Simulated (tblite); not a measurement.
# Geometry relaxation of C10H14Cl2SSi (part 1 of 3)

The run: geometry relaxation of C10H14Cl2SSi, SMILES CCCCS[Si](Cl)(Cl)c1ccccc1. Method and program: GFN2-xTB geometry optimisation, gas phase (tblite 0.8.0).

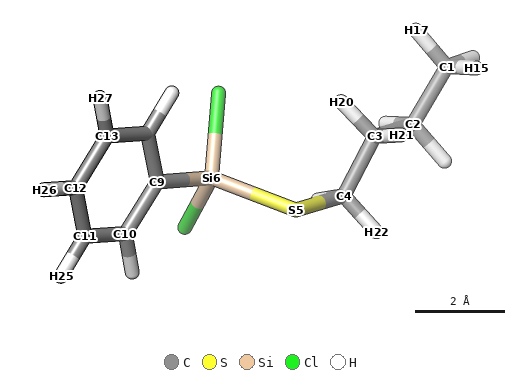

Fig. 1: The input geometry (stick view, seen at a tilt; atoms are numbered from 1 in the order of the input). Bond lengths as drawn: Cl–Si 2.03 to 2.04 Å, C–C 1.38 to 1.53 Å, C–H 1.07 to 1.11 Å, C–S 1.84 Å, C–Si 1.87 Å and S–Si 2.17 Å.

The input
```
{"job": {"kind": "relax", "xc": "GFN2-xTB", "basis": "xTB"}, "charge": 0, "multiplicity": 1}
C      4.946700     1.240500     0.211700
C      4.137900    -0.047800     0.099800
C      2.742700     0.115500     0.678000
C      1.967400    -1.184400     0.653700
S      0.258700    -0.986900     1.313700
Si    -0.862600    -0.605700    -0.499000
Cl    -0.769900    -2.234500    -1.712200
Cl    -0.047700     0.940900    -1.549800
C     -2.629500    -0.213000    -0.019700
C     -3.575000    -1.227200     0.160000
C     -4.880700    -0.933400     0.495700
C     -5.274500     0.381700     0.672000
C     -4.355200     1.406400     0.511000
C     -3.039100     1.108600     0.158600
H      5.063500     1.535500     1.256900
H      5.918300     1.129800    -0.225900
H      4.418300     2.053000    -0.295700
H      4.659600    -0.850800     0.654200
H      4.075300    -0.355100    -0.930900
H      2.201800     0.865800     0.090700
H      2.787100     0.492600     1.705600
H      2.432200    -1.918600     1.325700
H      1.912900    -1.605900    -0.326800
H     -3.279400    -2.262700     0.022400
H     -5.590900    -1.726500     0.630300
H     -6.300900     0.614200     0.943500
H     -4.648500     2.437900     0.633700
H     -2.331500     1.912000     0.037400
```

The first line tells a small driver script what to run in tblite; the rest is the geometry in Å.

Machine: 2 CPU threads, shared host.

Launch command:
```bash
OMP_NUM_THREADS=2 python <driver script> task.json out
```

Log
```
step      E/eV     max force
  0   -1162.44121    0.928
  1   -1162.47241    0.218
  2   -1162.47428    0.084
  3   -1162.47522    0.054
  4   -1162.47564    0.032
  5   -1162.47579    0.025
  6   -1162.47590    0.023
  7   -1162.47599    0.021
  8   -1162.47607    0.021
  9   -1162.47615    0.022
 10   -1162.47621    0.016
 11   -1162.47626    0.017
 12   -1162.47632    0.015
 13   -1162.47637    0.017
 14   -1162.47643    0.017
 15   -1162.47648    0.017
 16   -1162.47652    0.019
 17   -1162.47655    0.018
 18   -1162.47659    0.017
 19   -1162.47663    0.014
 20   -1162.47668    0.013
 21   -1162.47672    0.015
 22   -1162.47677    0.020
 23   -1162.47683    0.020
 24   -1162.47690    0.020
 25   -1162.47697    0.020
 26   -1162.47705    0.023
 27   -1162.47713    0.025
 28   -1162.47722    0.026
 29   -1162.47733    0.023
 30   -1162.47745    0.023
 31   -1162.47756    0.022
 32   -1162.47766    0.020
 33   -1162.47776    0.021
 34   -1162.47788    0.021
 35   -1162.47802    0.026
 36   -1162.47816    0.026
 37   -1162.47830    0.025
 38   -1162.47840    0.024
 39   -1162.47848    0.024
 40   -1162.47855    0.022
 41   -1162.47861    0.018
 42   -1162.47867    0.018
 43   -1162.47873    0.016
 44   -1162.47880    0.025
 45   -1162.47890    0.031
 46   -1162.47900    0.028
 47   -1162.47910    0.020
 48   -1162.47919    0.020
 49   -1162.47928    0.026
 50   -1162.47938    0.030
 51   -1162.47948    0.029
 52   -1162.47959    0.025
 53   -1162.47970    0.027
 54   -1162.47983    0.041
 55   -1162.48000    0.042
 56   -1162.48026    0.035
 57   -1162.48045    0.034
 58   -1162.48065    0.028
 59   -1162.48082    0.033
 60   -1162.48097    0.028
 61   -1162.48108    0.022
 62   -1162.48116    0.023
 63   -1162.48123    0.023
 64   -1162.48127    0.019
 65   -1162.48132    0.023
 66   -1162.48138    0.021
 67   -1162.48150    0.028
 68   -1162.48159    0.033
 69   -1162.48174    0.035
 70   -1162.48192    0.034
 71   -1162.48212    0.032
 72   -1162.48228    0.029
 73   -1162.48241    0.029
 74   -1162.48252    0.021
 75   -1162.48263    0.020
 76   -1162.48276    0.027
 77   -1162.48289    0.027
 78   -1162.48301    0.023
 79   -1162.48312    0.021
 80   -1162.48319    0.039
 81   -1162.48331    0.037
 82   -1162.48343    0.026
 83   -1162.48355    0.027
 84   -1162.48365    0.024
 85   -1162.48375    0.020
 86   -1162.48385    0.023
 87   -1162.48394    0.021
 88   -1162.48403    0.020
 89   -1162.48411    0.020
 90   -1162.48421    0.022
 91   -1162.48433    0.026
 92   -1162.48448    0.029
 93   -1162.48467    0.027
 94   -1162.48488    0.033
 95   -1162.48506    0.040
 96   -1162.48536    0.046
 97   -1162.48570    0.039
 98   -1162.48610    0.038
 99   -1162.48520    0.125
100   -1162.48662    0.048
101   -1162.48686    0.043
102   -1162.48779    0.044
103   -1162.48807    0.028
104   -1162.48842    0.027
105   -1162.48881    0.031
106   -1162.48895    0.029
107   -1162.48919    0.030
108   -1162.48961    0.034
109   -1162.48992    0.040
110   -1162.49017    0.035
111   -1162.49037    0.038
112   -1162.49061    0.030
113   -1162.49095    0.037
114   -1162.49124    0.036
115   -1162.49158    0.031
116   -1162.49188    0.032
117   -1162.49217    0.035
118   -1162.49244    0.033
119   -1162.49268    0.025
120   -1162.49287    0.023
121   -1162.49301    0.023
122   -1162.49312    0.021
123   -1162.49322    0.018
124   -1162.49333    0.018
125   -1162.49345    0.021
126   -1162.49359    0.028
127   -1162.49374    0.024
128   -1162.49389    0.020
129   -1162.49401    0.022
130   -1162.49413    0.024
131   -1162.49425    0.023
132   -1162.49441    0.021
133   -1162.49459    0.027
134   -1162.49474    0.026
135   -1162.49486    0.024
136   -1162.49498    0.018
137   -1162.49510    0.023
138   -1162.49525    0.024
139   -1162.49539    0.025
140   -1162.49552    0.024
141   -1162.49567    0.023
142   -1162.49588    0.030
143   -1162.49615    0.031
144   -1162.49646    0.031
145   -1162.49680    0.035
146   -1162.49711    0.030
147   -1162.49736    0.024
148   -1162.49754    0.026
149   -1162.49768    0.027
150   -1162.49783    0.026
151   -1162.49803    0.029
152   -1162.49828    0.028
153   -1162.49850    0.027
154   -1162.49868    0.031
155   -1162.49887    0.029
156   -1162.49909    0.026
157   -1162.49935    0.029
158   -1162.49959    0.026
159   -1162.49984    0.034
160   -1162.50011    0.039
161   -1162.50039    0.030
162   -1162.50060    0.028
163   -1162.50073    0.025
164   -1162.50084    0.022
165   -1162.50099    0.022
166   -1162.50114    0.026
167   -1162.50133    0.030
168   -1162.50151    0.028
169   -1162.50167    0.022
170   -1162.50184    0.026
171   -1162.50203    0.026
172   -1162.50224    0.028
173   -1162.50243    0.026
174   -1162.50264    0.034
175   -1162.50288    0.040
176   -1162.50313    0.037
177   -1162.50335    0.037
178   -1162.50353    0.025
179   -1162.50367    0.021
180   -1162.50380    0.030
181   -1162.50390    0.033
182   -1162.50399    0.023
183   -1162.50407    0.014
184   -1162.50414    0.016
185   -1162.50421    0.017
186   -1162.50429    0.019
187   -1162.50439    0.022
188   -1162.50449    0.023
189   -1162.50459    0.025
190   -1162.50468    0.020
191   -1162.50479    0.019
192   -1162.50488    0.021
193   -1162.50496    0.022
194   -1162.50501    0.015
195   -1162.50507    0.016
196   -1162.50513    0.015
197   -1162.50518    0.017
198   -1162.50522    0.012
199   -1162.50526    0.012
200   -1162.50530    0.013
201   -1162.50535    0.013
202   -1162.50540    0.013
203   -1162.50544    0.013
204   -1162.50548    0.012
205   -1162.50554    0.012
206   -1162.50561    0.015
207   -1162.50568    0.020
208   -1162.50576    0.026
209   -1162.50584    0.025
210   -1162.50592    0.018
211   -1162.50600    0.017
212   -1162.50606    0.016
213   -1162.50613    0.016
214   -1162.50619    0.019
215   -1162.50626    0.017
216   -1162.50631    0.012
217   -1162.50635    0.010
218   -1162.50637    0.010
```

Trajectory as extended XYZ (Å, eV, eV/Å), 17 of the 219 frames kept, from step=0 to step=218
```
28
Properties=species:S:1:pos:R:3:forces:R:3 step=0 energy=-1162.44121
C     4.9467    1.2405    0.2117   -0.6510   0.2880   0.2390
C     4.1379   -0.0478    0.0998    0.5040  -0.2470   0.7390
C     2.7427    0.1155    0.6780   -0.3600   0.3970  -0.0280
C     1.9674   -1.1844    0.6537    0.1310  -0.1120   0.8850
S     0.2587   -0.9869    1.3137    0.0140   0.0390  -0.1940
Si   -0.8626   -0.6057   -0.4990    0.2370  -0.0030   0.0600
Cl   -0.7699   -2.2345   -1.7122    0.0060  -0.0170  -0.0040
Cl   -0.0477    0.9409   -1.5498   -0.0390  -0.0470   0.0380
C    -2.6295   -0.2130   -0.0197   -0.3660   0.0970   0.0520
C    -3.5750   -1.2272    0.1600    0.2510  -0.0920  -0.1120
C    -4.8807   -0.9334    0.4957    0.1110   0.1440   0.0380
C    -5.2745    0.3817    0.6720   -0.1190   0.2710   0.0760
C    -4.3552    1.4064    0.5110    0.4150  -0.2270  -0.2060
C    -3.0391    1.1086    0.1586   -0.4760  -0.0800   0.1920
H     5.0635    1.5355    1.2569    0.0030  -0.1030  -0.1080
H     5.9183    1.1298   -0.2259    0.4330  -0.0740  -0.2110
H     4.4183    2.0530   -0.2957    0.1250  -0.1190   0.0140
H     4.6596   -0.8508    0.6542   -0.1330   0.2550  -0.1990
H     4.0753   -0.3551   -0.9309   -0.0530  -0.0910  -0.4420
H     2.2018    0.8658    0.0907    0.0300  -0.0420   0.0250
H     2.7871    0.4926    1.7056    0.0760  -0.1100  -0.0850
H     2.4322   -1.9186    1.3257   -0.0890   0.1340  -0.1420
H     1.9129   -1.6059   -0.3268   -0.0820  -0.2150  -0.6090
H    -3.2794   -2.2627    0.0224   -0.0300   0.1800   0.0290
H    -5.5909   -1.7265    0.6303   -0.1470  -0.1830   0.0090
H    -6.3009    0.6142    0.9435    0.1960  -0.0600  -0.0660
H    -4.6485    2.4379    0.6337   -0.0310  -0.0180   0.0410
H    -2.3315    1.9120    0.0374    0.0420   0.0350  -0.0340
28
Properties=species:S:1:pos:R:3:forces:R:3 step=14 energy=-1162.47643
C     4.9391    1.2455    0.2135    0.0000  -0.0050   0.0010
C     4.1418   -0.0492    0.1122   -0.0040   0.0060   0.0050
C     2.7326    0.1204    0.6789    0.0060   0.0000   0.0010
C     1.9678   -1.1915    0.6640    0.0040   0.0040  -0.0020
S     0.2578   -0.9870    1.3077    0.0070  -0.0030   0.0040
Si   -0.8583   -0.6030   -0.4954   -0.0050  -0.0050  -0.0130
Cl   -0.7662   -2.2368   -1.7073    0.0030   0.0120   0.0080
Cl   -0.0575    0.9435   -1.5466    0.0020   0.0050  -0.0020
C    -2.6358   -0.2074   -0.0231    0.0010   0.0030   0.0030
C    -3.5706   -1.2245    0.1551    0.0020   0.0010  -0.0070
C    -4.8776   -0.9324    0.4991    0.0060   0.0040   0.0050
C    -5.2715    0.3837    0.6738    0.0030  -0.0030  -0.0010
C    -4.3515    1.4048    0.5064   -0.0060   0.0060  -0.0010
C    -3.0454    1.1110    0.1620    0.0020   0.0020   0.0000
H     5.0624    1.5351    1.2548   -0.0030   0.0040  -0.0070
H     5.9253    1.1221   -0.2280   -0.0100   0.0040   0.0040
H     4.4257    2.0510   -0.3068    0.0070  -0.0080  -0.0090
H     4.6612   -0.8393    0.6596   -0.0060  -0.0010  -0.0080
H     4.0751   -0.3560   -0.9344   -0.0010  -0.0040   0.0170
H     2.1943    0.8658    0.0906    0.0040  -0.0030   0.0040
H     2.7901    0.4844    1.7071   -0.0040  -0.0040  -0.0110
H     2.4336   -1.9203    1.3261   -0.0040  -0.0060   0.0030
H     1.9067   -1.6130   -0.3383   -0.0010   0.0030   0.0020
H    -3.2707   -2.2528    0.0182   -0.0040   0.0010   0.0030
H    -5.5906   -1.7327    0.6318    0.0030  -0.0010  -0.0050
H    -6.2927    0.6145    0.9387   -0.0020  -0.0090   0.0050
H    -4.6536    2.4328    0.6431    0.0060  -0.0040  -0.0010
H    -2.3343    1.9133    0.0314   -0.0080   0.0010   0.0010
28
Properties=species:S:1:pos:R:3:forces:R:3 step=27 energy=-1162.47713
C     4.9370    1.2419    0.2060   -0.0050   0.0110   0.0040
C     4.1402   -0.0534    0.1208    0.0050  -0.0030  -0.0020
C     2.7304    0.1168    0.6840   -0.0010   0.0000  -0.0070
C     1.9651   -1.1947    0.6637    0.0020  -0.0010   0.0070
S     0.2560   -0.9858    1.3074    0.0010   0.0050  -0.0110
Si   -0.8544   -0.5899   -0.4981   -0.0010   0.0080   0.0130
Cl   -0.7530   -2.2255   -1.7037   -0.0020  -0.0010  -0.0180
Cl   -0.0568    0.9597   -1.5479    0.0030  -0.0030   0.0080
C    -2.6330   -0.1983   -0.0265    0.0000  -0.0030   0.0000
C    -3.5630   -1.2198    0.1506    0.0010  -0.0040  -0.0030
C    -4.8705   -0.9347    0.4975    0.0030  -0.0040   0.0020
C    -5.2702    0.3786    0.6787   -0.0050  -0.0030   0.0000
C    -4.3560    1.4046    0.5096    0.0040  -0.0060   0.0000
C    -3.0496    1.1175    0.1605    0.0030  -0.0010   0.0010
H     5.0457    1.5560    1.2412   -0.0040   0.0010   0.0150
H     5.9294    1.1091   -0.2178   -0.0040  -0.0030  -0.0050
H     4.4317    2.0349   -0.3400    0.0010   0.0080  -0.0130
H     4.6603   -0.8379    0.6748    0.0010  -0.0090  -0.0020
H     4.0722   -0.3684   -0.9227    0.0080  -0.0240  -0.0020
H     2.1936    0.8611    0.0934    0.0020   0.0130   0.0030
H     2.7827    0.4798    1.7124    0.0030   0.0010  -0.0030
H     2.4286   -1.9273    1.3233   -0.0030   0.0000   0.0060
H     1.9053   -1.6125   -0.3403   -0.0090   0.0060   0.0070
H    -3.2594   -2.2467    0.0129    0.0020  -0.0040  -0.0040
H    -5.5793   -1.7395    0.6260    0.0020   0.0040   0.0050
H    -6.2912    0.6007    0.9511   -0.0050   0.0060  -0.0020
H    -4.6598    2.4316    0.6483   -0.0100   0.0010   0.0050
H    -2.3444    1.9242    0.0293    0.0090   0.0070  -0.0030
28
Properties=species:S:1:pos:R:3:forces:R:3 step=41 energy=-1162.47861
C     4.9279    1.2318    0.1827   -0.0020  -0.0050   0.0030
C     4.1431   -0.0732    0.1376   -0.0040  -0.0010   0.0030
C     2.7310    0.1113    0.6903    0.0010   0.0000   0.0040
C     1.9529   -1.1922    0.6693    0.0040  -0.0020  -0.0020
S     0.2438   -0.9698    1.3065    0.0050   0.0010  -0.0010
Si   -0.8481   -0.5576   -0.5052    0.0060  -0.0090  -0.0120
Cl   -0.7333   -2.1766   -1.7353   -0.0030   0.0090   0.0030
Cl   -0.0389    1.0002   -1.5308   -0.0020   0.0180   0.0010
C    -2.6293   -0.1810   -0.0362   -0.0040   0.0030  -0.0030
C    -3.5470   -1.2138    0.1394   -0.0030  -0.0010   0.0090
C    -4.8543   -0.9453    0.4987   -0.0100   0.0030  -0.0070
C    -5.2676    0.3625    0.6892    0.0020   0.0040   0.0010
C    -4.3661    1.3996    0.5184   -0.0030   0.0020   0.0030
C    -3.0583    1.1296    0.1597   -0.0070   0.0020  -0.0020
H     4.9902    1.5997    1.2043    0.0130   0.0050   0.0010
H     5.9377    1.0856   -0.1931   -0.0080   0.0000  -0.0040
H     4.4398    1.9908   -0.4245    0.0020  -0.0030  -0.0020
H     4.6638   -0.8341    0.7233    0.0050   0.0000  -0.0030
H     4.0832   -0.4290   -0.8935    0.0070  -0.0010   0.0040
H     2.2058    0.8625    0.0979    0.0020  -0.0050  -0.0030
H     2.7840    0.4742    1.7187   -0.0090   0.0080   0.0010
H     2.4087   -1.9296    1.3287   -0.0010  -0.0010   0.0080
H     1.8891   -1.6082   -0.3349    0.0050  -0.0050  -0.0030
H    -3.2333   -2.2363   -0.0077    0.0040  -0.0050  -0.0010
H    -5.5531   -1.7583    0.6284   -0.0050  -0.0040   0.0050
H    -6.2893    0.5721    0.9701    0.0060   0.0030  -0.0030
H    -4.6821    2.4221    0.6654    0.0000  -0.0070  -0.0020
H    -2.3629    1.9452    0.0270   -0.0020  -0.0100   0.0040
28
Properties=species:S:1:pos:R:3:forces:R:3 step=54 energy=-1162.47983
C     4.9295    1.2226    0.1651   -0.0050  -0.0060  -0.0020
C     4.1526   -0.0883    0.1602   -0.0020   0.0050  -0.0020
C     2.7337    0.1059    0.6921   -0.0040  -0.0050  -0.0040
C     1.9503   -1.1948    0.6768   -0.0010  -0.0050   0.0030
S     0.2354   -0.9579    1.2941    0.0060  -0.0110   0.0000
Si   -0.8477   -0.5279   -0.5193    0.0010   0.0320   0.0260
Cl   -0.7246   -2.1206   -1.7752    0.0140  -0.0230  -0.0260
Cl   -0.0490    1.0634   -1.5036   -0.0060  -0.0050  -0.0050
C    -2.6326   -0.1732   -0.0452    0.0090  -0.0130   0.0090
C    -3.5413   -1.2141    0.1339    0.0020   0.0050  -0.0050
C    -4.8490   -0.9546    0.4999    0.0040  -0.0090  -0.0030
C    -5.2696    0.3502    0.6935   -0.0070  -0.0080  -0.0040
C    -4.3760    1.3935    0.5227    0.0010   0.0010   0.0160
C    -3.0680    1.1339    0.1593   -0.0020  -0.0160  -0.0030
H     4.9818    1.6314    1.1715    0.0150  -0.0100   0.0090
H     5.9422    1.0683   -0.1992   -0.0020  -0.0010   0.0070
H     4.4427    1.9555   -0.4741   -0.0080  -0.0010  -0.0070
H     4.6736   -0.8278    0.7728   -0.0040   0.0130   0.0000
H     4.1033   -0.4759   -0.8598    0.0070  -0.0140  -0.0040
H     2.2195    0.8487    0.0796    0.0010   0.0010   0.0070
H     2.7712    0.4833    1.7160   -0.0020   0.0100  -0.0090
H     2.3921   -1.9276    1.3510    0.0090   0.0070   0.0000
H     1.8966   -1.6225   -0.3233   -0.0040  -0.0010   0.0010
H    -3.2219   -2.2353   -0.0166    0.0040   0.0270   0.0030
H    -5.5415   -1.7720    0.6363    0.0000  -0.0030  -0.0070
H    -6.2915    0.5539    0.9765   -0.0080  -0.0010   0.0070
H    -4.6992    2.4114    0.6786   -0.0030   0.0310  -0.0070
H    -2.3754    1.9525    0.0307   -0.0150   0.0000  -0.0010
28
Properties=species:S:1:pos:R:3:forces:R:3 step=68 energy=-1162.48159
C     4.9310    1.2005    0.1326   -0.0080   0.0010  -0.0030
C     4.1644   -0.1145    0.1962   -0.0050  -0.0040   0.0000
C     2.7327    0.0998    0.6860   -0.0070  -0.0090  -0.0040
C     1.9476   -1.2000    0.6888   -0.0110  -0.0060  -0.0020
S     0.2252   -0.9570    1.2814    0.0040   0.0110   0.0030
Si   -0.8424   -0.4705   -0.5286    0.0110  -0.0300   0.0100
Cl   -0.6797   -2.0179   -1.8418   -0.0020   0.0060   0.0110
Cl   -0.0704    1.1611   -1.4639    0.0130   0.0140   0.0020
C    -2.6332   -0.1512   -0.0491    0.0000   0.0070   0.0000
C    -3.5258   -1.2060    0.1270    0.0010  -0.0020  -0.0120
C    -4.8363   -0.9704    0.4990    0.0030   0.0030   0.0000
C    -5.2764    0.3263    0.7056   -0.0050   0.0000   0.0040
C    -4.4001    1.3847    0.5364   -0.0110   0.0010  -0.0090
C    -3.0911    1.1470    0.1616   -0.0020   0.0070   0.0180
H     4.9665    1.6686    1.1138    0.0150  -0.0070  -0.0050
H     5.9495    1.0325   -0.2094   -0.0040   0.0040   0.0140
H     4.4465    1.8885   -0.5564    0.0000   0.0060  -0.0020
H     4.6788   -0.8061    0.8670   -0.0070  -0.0040   0.0040
H     4.1424   -0.5705   -0.7964   -0.0070   0.0040  -0.0020
H     2.2343    0.8262    0.0415    0.0110  -0.0020  -0.0100
H     2.7465    0.5072    1.6990    0.0000   0.0070  -0.0080
H     2.3832   -1.9175    1.3834   -0.0020   0.0020   0.0000
H     1.9031   -1.6494   -0.3021    0.0020   0.0010  -0.0060
H    -3.1907   -2.2197   -0.0327    0.0100  -0.0100   0.0020
H    -5.5162   -1.7996    0.6290    0.0080   0.0020  -0.0010
H    -6.2992    0.5113    0.9986   -0.0060  -0.0010  -0.0010
H    -4.7366    2.3987    0.6947   -0.0070  -0.0030   0.0040
H    -2.4161    1.9798    0.0333    0.0070   0.0010  -0.0070
28
Properties=species:S:1:pos:R:3:forces:R:3 step=82 energy=-1162.48343
C     4.9341    1.1652    0.1006   -0.0040  -0.0070   0.0000
C     4.1726   -0.1480    0.2326   -0.0050  -0.0050  -0.0050
C     2.7243    0.0938    0.6545   -0.0010   0.0000  -0.0010
C     1.9357   -1.2029    0.6982    0.0020   0.0000   0.0040
S     0.2169   -0.9377    1.2880    0.0000  -0.0010   0.0060
Si   -0.8298   -0.3978   -0.5172    0.0010   0.0250  -0.0080
Cl   -0.6291   -1.8951   -1.8809   -0.0040   0.0060   0.0050
Cl   -0.0648    1.2806   -1.3776   -0.0110  -0.0050  -0.0030
C    -2.6302   -0.1141   -0.0496    0.0000  -0.0010   0.0010
C    -3.4964   -1.1921    0.1169    0.0030  -0.0040   0.0040
C    -4.8120   -0.9928    0.4919    0.0000   0.0060  -0.0070
C    -5.2845    0.2907    0.7103    0.0040   0.0030   0.0000
C    -4.4356    1.3726    0.5476    0.0060  -0.0050   0.0010
C    -3.1208    1.1707    0.1700    0.0040   0.0000   0.0010
H     4.9590    1.6889    1.0537    0.0050  -0.0070  -0.0070
H     5.9567    0.9842   -0.2218    0.0000   0.0000   0.0120
H     4.4519    1.8100   -0.6309    0.0090  -0.0010  -0.0010
H     4.6651   -0.7874    0.9689   -0.0030   0.0060  -0.0100
H     4.1836   -0.6746   -0.7247    0.0080   0.0120  -0.0020
H     2.2562    0.7838   -0.0495    0.0010  -0.0040   0.0000
H     2.7000    0.5589    1.6423    0.0030  -0.0050  -0.0040
H     2.3698   -1.8989    1.4150    0.0000   0.0010   0.0070
H     1.8906   -1.6838   -0.2783   -0.0090   0.0050   0.0050
H    -3.1333   -2.1952   -0.0494   -0.0040  -0.0110   0.0030
H    -5.4696   -1.8408    0.6152    0.0020   0.0060   0.0010
H    -6.3111    0.4471    1.0074    0.0030  -0.0010  -0.0040
H    -4.7959    2.3768    0.7184   -0.0050  -0.0170  -0.0090
H    -2.4661    2.0199    0.0429   -0.0050   0.0040   0.0090
```

Run time: the GFN2-xTB geometry optimisation behind this (28 atoms in its input) took 5.4 s (wall time) on 2 threads of Intel Xeon Platinum 8488C, with a peak memory of 0.19 GiB. The machine was shared, so the time is rough.
